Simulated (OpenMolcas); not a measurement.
**Si3H8 (trisilane): a chain of runs**

Wanted: the energy (HF/ANO-R0), then the excited states (CASSCF(4,4)/ANO-R1), then the excited states (CASPT2(4,4)/ANO-R1) of Si3H8 (trisilane). 

The results are computed with OpenMolcas 26.06.

### 1 The system as given

Si3H8 has 11 atoms, charge 0, and is taken as a singlet. SMILES: `[SiH3][SiH2][SiH3]`. The shape is that of a PBE0-D4/def2-TZVP optimisation.

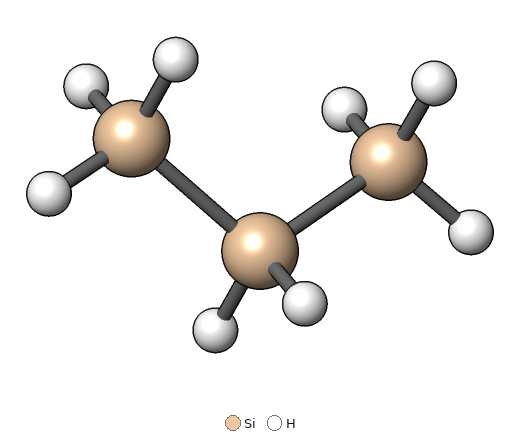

Viewed from a chosen angle; silicon light orange, hydrogen white.

### 2 A single-point energy at HF/ANO-R0 (sfX2C) (run 1)

Input file coord.xyz:

```xyz
11

Si    -1.292570     1.366730    -0.525270
Si    -0.462570    -0.807300    -0.296320
Si     1.631930    -0.774400     0.742750
H     -2.625850     1.367720    -1.185120
H     -0.354030     2.180440    -1.344070
H     -1.422540     2.000090     0.814640
H     -0.343400    -1.440160    -1.640160
H     -1.410380    -1.620800     0.516390
H      1.515950    -0.154940     2.090430
H      2.583820     0.031780    -0.068050
H      2.179610    -2.149160     0.894770
```

Input file step1.input:

```
>>> EXPORT MOLCAS_PRINT=2

&GATEWAY
 Coord
 coord.xyz
 Basis
 ANO-R0
 Group
 NoSym

&SEWARD

&SCF
 PrOrbitals
 1 1
```

Run with:

```
export MOLCAS_MEM=1860
pymolcas step1.input > step1.log
```

Standard output:

```text
--- Start Module: gateway ---
[...]
--- Stop Module: gateway /rc=_RC_ALL_IS_WELL_ ---
--- Start Module: seward ---
[...]
      Basis functions           35
--- Stop Module: seward /rc=_RC_ALL_IS_WELL_ ---
[...]
--- Start Module: scf ---
[...]
       Convergence after   8 Iterations
[...]
::    Total SCF energy                               -872.4462643920
[...]
      Total spin, S                                     0.0000000000
[...]
      Total electronic charge=   50.000000
      Total            charge=   -0.000000
[...]
      Dipole Moment (debye):
      Origin of the operator (angstrom)=   -0.0361   -0.0630   -0.0231
                   X= -1.5089E-01               Y= -2.6309E-01               Z= -9.6244E-02           Total=  3.1819E-01
      Quadrupole Moment (debye*angstrom):
[...]
--- Stop Module: scf /rc=_RC_ALL_IS_WELL_ ---
[...]
```

It took 8.7 s on 1 thread of Intel Xeon Platinum 8259CL at 2.50GHz (Skylake/Cascade Lake), shared host; peak memory 0.38 GiB.

### 3 The vertical excitations at CASSCF(4,4)/ANO-R1 (sfX2C, RICD fitting, 3 states averaged) (run 2)

coord.xyz is that of step 2.

Input file step2.inp:

```
&GATEWAY
  Coord
  coord.xyz
  Basis
  ANO-R0
  Group
  NoSym

&SEWARD

&RASSCF
  FileOrb
  $CurrDir/step1.ScfOrb
  Spin
  1
  Nactel
  4 0 0
  Inactive
  23
  Ras2
  4
  CIRoot
  3 3 1
  OrbListing
  Nothing
>>> COPY $Project.RunFile RUNFIL1
>>> COPY $Project.RasOrb INPORB

&GATEWAY
  Coord
  coord.xyz
  Basis
  ANO-R1
  Group
  NoSym
  RICD

&SEWARD
>>> COPY $Project.RunFile RUNFIL2

&EXPBAS

&RASSCF
  FileOrb
  $Project.ExpOrb
  Spin
  1
  Nactel
  4 0 0
  Inactive
  23
  Ras2
  4
  CIRoot
  3 3 1
  OrbListing
  Nothing
  OrbAppear
  Compact
```

Run with:

```
export MOLCAS_MEM=1860
pymolcas step2.inp > step2.log
```

Standard output:

```text
--- Start Module: gateway ---
[...]
      Basis functions           35
[...]
      Number of active orbitals                  4
[...]
      Spin quantum number                      0.0
[...]
      Active orbitals                            4
[...]
      Number of CSFs                            20
[...]
      Number of root(s) required                 3
[...]
      Convergence after 38 iterations
[...]
      printout of CI-coefficients larger than  0.05 for root  1
      energy=    -872.456688
      conf/sym  1111     Coeff  Weight
             1  2200  -0.99201 0.98408
             8  2002   0.07009 0.00491
            10  udud  -0.07326 0.00537
[...]
      Natural orbitals and occupation numbers for root  1
      sym 1:   1.989690   1.979792   0.013622   0.016896
      Natural orbitals and occupation numbers for root  2
      sym 1:   1.851335   1.118647   0.880278   0.149740
      Natural orbitals and occupation numbers for root  3
      sym 1:   1.118220   1.866472   0.907865   0.107443
      ************************************************************************************************************************
      *                                                    Final results                                                     *
[...]
::    RASSCF root number  1 Total energy:   -872.45668778
::    RASSCF root number  2 Total energy:   -872.11374276
::    RASSCF root number  3 Total energy:   -872.09622499
[...]
      Basis functions           94
[...]
      Convergence after 27 iterations
[...]
      Natural orbitals and occupation numbers for root  1
      sym 1:   1.993444   1.986539   0.010877   0.009139
      Natural orbitals and occupation numbers for root  2
      sym 1:   1.879921   1.114259   0.890506   0.115313
      Natural orbitals and occupation numbers for root  3
      sym 1:   1.148735   1.840219   0.890046   0.121000
      ************************************************************************************************************************
      *                                                    Final results                                                     *
[...]
::    RASSCF root number  1 Total energy:   -873.28571588
::    RASSCF root number  2 Total energy:   -872.97961555
::    RASSCF root number  3 Total energy:   -872.95663417
[...]
      Total electronic charge=   50.000000
      Total            charge=   -0.000000
[...]
      Dipole Moment (debye):
      Origin of the operator (angstrom)=   -0.0361   -0.0630   -0.0231
                   X= -1.7598E-01               Y= -3.0687E-01               Z= -1.1219E-01           Total=  3.7112E-01
      Quadrupole Moment (debye*angstrom):
[...]
```

It took 48 s on 1 thread of Intel Xeon Platinum 8259CL at 2.50GHz (Skylake/Cascade Lake), shared host; peak memory 0.38 GiB.

The roots found:

```csv
excited state,energy (eV)
1,8.329
2,8.955
```

### 4 The excited states at CASPT2(4,4)/ANO-R1 (sfX2C, RICD fitting, ipea shift 0.25 Eh, pt2 variant MS, 3 states averaged) (run 3)

coord.xyz is that of step 3.

Input file step3.input:

```
* H8Si3 CASPT2

&GATEWAY
  COORD=coord.xyz
  BASIS=ANO-R1
  GROUP=NoSym
  RICD

&SEWARD

&RASSCF
  FILEORB=$CurrDir/step2.RasOrb
  SPIN=1
  NACTEL=4 0 0
  INACTIVE=23
  RAS2=4
  CIROOT=3 3 1
  ORBLISTING=Nothing
  ORBAPPEAR=Compact

&CASPT2
  MULTISTATE=all
  IMAGINARY=0.2

&RASSI
  NROFJOBIPHS=1 all
  IPHNAMES
  JOBMIX
  EJOB
```

Run with:

```
export MOLCAS_MEM=1860
pymolcas step3.input > step3.log
```

Standard output:

```text
--- Start Module: gateway ---
[...]
--- Stop Module: gateway /rc=_RC_ALL_IS_WELL_ ---
[...]
      Basis functions           94
[...]
      Number of active orbitals                  4
[...]
      Spin quantum number                      0.0
[...]
      Active orbitals                            4
[...]
      Number of CSFs                            20
[...]
      Number of root(s) required                 3
[...]
      Convergence after  4 iterations
[...]
      printout of CI-coefficients larger than  0.05 for root  1
      energy=    -873.285716
      conf/sym  1111     Coeff  Weight
             1  2200  -0.99457 0.98918
             6  2020   0.05419 0.00294
            15  uudd  -0.05385 0.00290
[...]
      Natural orbitals and occupation numbers for root  1
      sym 1:   1.993444   1.986539   0.010878   0.009139
      Natural orbitals and occupation numbers for root  2
      sym 1:   1.879915   1.114265   0.890500   0.115319
      Natural orbitals and occupation numbers for root  3
      sym 1:   1.148746   1.840205   0.890039   0.121010
      ************************************************************************************************************************
      *                                                    Final results                                                     *
[...]
::    RASSCF root number  1 Total energy:   -873.28571629
::    RASSCF root number  2 Total energy:   -872.97961489
[...]
      Total electronic charge=   50.000000
      Total            charge=   -0.000000
[...]
      Dipole Moment (debye):
      Origin of the operator (angstrom)=   -0.0361   -0.0630   -0.0231
                   X= -1.7594E-01               Y= -3.0679E-01               Z= -1.1215E-01           Total=  3.7102E-01
      Quadrupole Moment (debye*angstrom):
[...]
--- Start Module: caspt2 ---
[...]
::    MS-CASPT2 Root  3     Total energy:   -873.38797052
[...]
--- Stop Module: caspt2 /rc=_RC_ALL_IS_WELL_ ---
[...]
--- Start Module: rassi ---
[...]
::    RASSI State    1     Total energy:    -873.69597572507519
::    RASSI State    2     Total energy:    -873.41371339893612
::    RASSI State    3     Total energy:    -873.38797052306791
[...]
  SPIN-FREE ENERGIES:
  (Shifted by EMIN (a.u.) =       -873.6959757251)
 SF State       Relative EMIN(au)   Rel lowest level(eV)    D:o, cm**(-1)
     1             0.0000000000        0.0000000000              0.0000
     2             0.2822623261        7.6807491793          61949.4200
     3             0.3080052020        8.3812485176          67599.3282
[...]
--- Stop Module: rassi /rc=_RC_ALL_IS_WELL_ ---
[...]
```

Run time: 43 s. Hardware: 1 thread of Intel Xeon Platinum 8259CL at 2.50GHz (Skylake/Cascade Lake), shared host; peak memory 0.099 GiB.

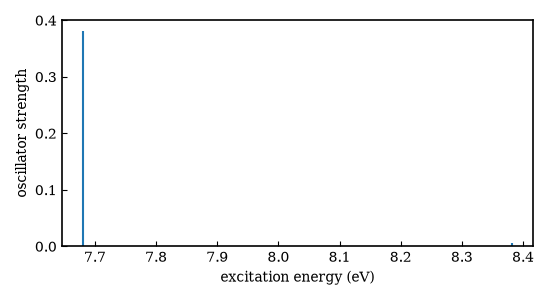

Vertical excitations as sticks.

The roots found:

```csv
excited state,energy (eV),strength
1,7.681,0.3815
2,8.381,0.0052
```

### 5 Results

| quantity | value |
| --- | --- |
| run 1, HF/ANO-R0: total energy | -872.44626 Eh |
| run 1, HF/ANO-R0: dipole moment | 0.32 D |
| run 1, HF/ANO-R0: HOMO energy | -12.85 eV |
| run 1, HF/ANO-R0: LUMO energy | 1.74 eV |
| run 1, HF/ANO-R0: HOMO–LUMO gap | 14.60 eV |
| run 2, CASSCF(4,4)/ANO-R1: energy of the lowest of 3 roots | -873.28572 Eh |
| run 2, CASSCF(4,4)/ANO-R1: dipole moment (CASSCF density) | 0.13 D |
| run 2, CASSCF(4,4)/ANO-R1: lowest excitation energy within this active space | 8.33 eV |
| run 3, CASPT2(4,4)/ANO-R1: energy of the lowest of 3 roots | -873.69598 Eh |
| run 3, CASPT2(4,4)/ANO-R1: dipole moment (CASSCF density) | 0.13 D |
| run 3, CASPT2(4,4)/ANO-R1: lowest excitation energy within this active space | 7.68 eV |

The orbitals (run 2, CASSCF(4,4)/ANO-R1) are averaged over several states, so each root lies above its own optimum (it can stand above Hartree-Fock), and forces and dipoles share that bias. The basis has no diffuse functions, so Rydberg states are missing or pushed up, and the true lowest state may lie lower. The orbitals (run 3, CASPT2(4,4)/ANO-R1) are averaged over several states, so each root lies above its own optimum (it can stand above Hartree-Fock), and forces and dipoles share that bias. The brightest of the 2 transitions from the ground state lies at 7.68 eV (161 nm, f = 0.381).
